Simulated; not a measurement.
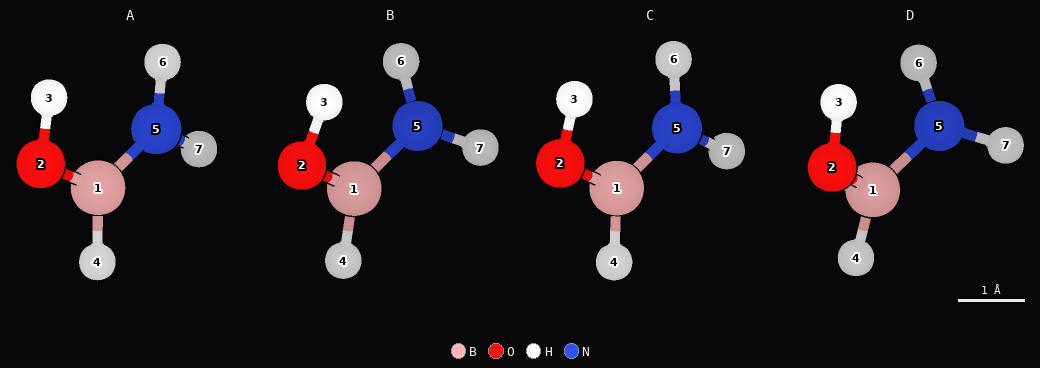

4 geometries from one relaxation of BNH$_{4}$O, in shuffled order. The picture is a ball-and-stick view, seen from a free direction.

The run prepares the start of a later molecular dynamics calculation, from a guessed geometry.

All numbers below come from RKS PBE-D4/STO-3G. Set-up: no spin polarisation; force threshold 0.02 eV/Å; at most 40 steps.

Q: Order the frames from highest to lowest energy.

A: D, B, C, A. They are steps 0, 1, 3, 6, at +28.7 kcal/mol, +14.3 kcal/mol, +1.91 kcal/mol relative to the last. H7 moves most after the best rigid fit: 0.71 Å. By element the largest moves are H 0.71 Å, O 0.24 Å, B 0.10 Å, N 0.08 Å. Some distances before and after: B1–N5 1.550 → 1.415 Å, B1–O2 1.410 → 1.387 Å, O2–H3 1.010 → 1.031 Å, N5–H7 1.060 → 1.043 Å. Among the angles between lasting bonds that change: H6–N5–H7 120.0° → 111.9°, B1–N5–H6 120.0° → 125.6°, O2–B1–N5 120.0° → 124.3°. Among other motions, groups turn about B1–N5 by about 65°. The energy falls by 28.7 kcal/mol in 6 geometry steps. Largest force component: 3 eV/Å at the start, 0.02 eV/Å at the end. Cost: 7.4 s on 1 thread of Arm Neoverse V1, with other jobs on the host, peak memory 0.11 GiB.

Limits of the set-up: STO-3G is a minimal basis, so the numbers are rough.
